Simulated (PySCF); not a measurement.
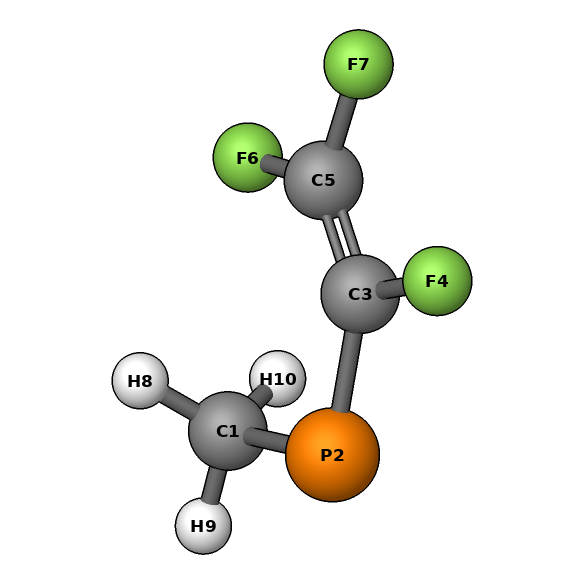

The questions are on isotropic NMR shieldings of the C atoms. State: charge −1, singlet. Computed geometry: GFN2-xTB optimisation. No frequency run is at hand to confirm it as a minimum. Method: GIAO PBE0/pcSseg-1 NMR shielding, non-relativistic, gas phase (PySCF 2.14.0).

List the isotropic NMR shieldings of the C atoms.

| atom | σ (ppm) |
| --- | --- |
| C1 | 179.6 |
| C3 | 20.0 |
| C5 | 17.8 |

The geometry is semi-empirical. Around P such bond lengths and angles can be off by a tenth of an ångström or more and by several degrees, and values that hang on the shape move with them.

Time and hardware: the PBE0/pcSseg-1 NMR shielding run behind this (10 atoms in its input) needed 44 s of wall time on one thread (processor not recorded).
